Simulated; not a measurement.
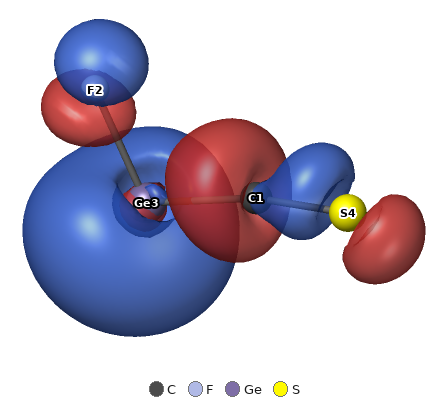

Figure. CFGeS (doublet). The HOMO (β) at ±0.1 Å⁻³ᐟ² (red and blue are the two phases), seen at a tilt.

Geometry: BLYP-D3(BJ)/def2-SVP.

Method: isolated molecule in a Gaussian basis; Kohn-Sham density functional theory, functional PBE0.

The calculation's input:

```
crystal:
  periodic: [false, false, false]
  atoms:
    - {symbol: C, position_ang: [-0.194196, 0.683251, -0.462307]}
    - {symbol: F, position_ang: [0.114753, -2.004228, 0.321237]}
    - {symbol: Ge, position_ang: [0.710978, -0.996470, -1.040668]}
    - {symbol: S, position_ang: [-0.782637, 2.120017, -0.246452]}
basis:
  gaussian:
    orbitals: def2-TZVPD
magnetization:
  spin_polarized: true
  initial_magnetization: 1
hamiltonian:
  xc: pbe0
output:
  forces: true
  orbitals: {seedname: orbitals}
```

Run with:

```sh
dft run input.yaml --threads 1 --pin off --max-ram 2610MiB --events-out events.jsonl --progress --plain --runs-dir runs
```

### What is the character of this orbital?

It lies mainly on Ge3 (about 65 %), C1 (about 15 %), F2 (about 15 %) and S4 (about 5 %); it is symmetric in the molecular plane (an in-plane orbital: σ, lone-pair or in-plane π type). Its energy is −8.08 eV.

Timing: the run behind this (4 atoms in its input) took 16 s on one thread of Arm Neoverse V2. The host was shared, so the time is rough. The program was a development build.
